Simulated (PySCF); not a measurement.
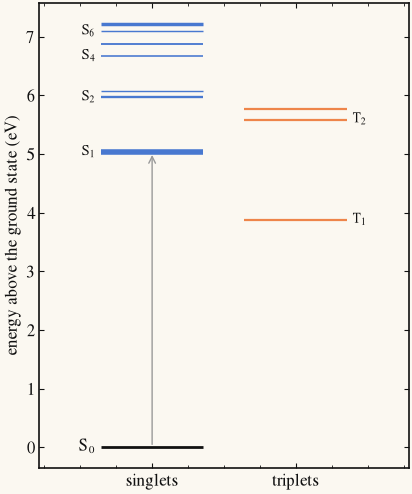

State diagram of C₄H₁₀GaN, SMILES [GaH2][N]1CCCC1, singlet. Vertical TDDFT excitations, CAM-B3LYP/def2-SVPD with PySCF 2.14.0, at a GFN2-xTB geometry (no frequency check), gas phase. Triplets in the Tamm-Dancoff approximation; only the lowest 8 singlets and 3 triplets were computed. Thicker singlet lines are brighter; the arrow marks the brightest. States within 0.01 eV of each other are merged, with their strengths summed.

Q: What is the vertical gap between S1 and T1?

A: 1.16 eV: S1 at 5.03 eV, T1 at 3.87 eV.

Q: What character does the calculation give T1?

A: Mainly HOMO → LUMO (96 %).

Q: What are the energy, strength and character of the state that the arrow marks?

A: S1 at 5.03 eV (246 nm), f = 0.161, mainly HOMO → LUMO (98 %).

Known limits of this run: the tight-binding geometry is rougher than a DFT one and adds to the error; one conformer of a flexible molecule; core orbitals are frozen in the response.

The TDDFT CAM-B3LYP/def2-SVPD run behind this (16 atoms in its input) took 86 s on one thread of Arm Neoverse N1, with a peak memory of 1 GiB. The host was shared with other jobs, which can slow a run.
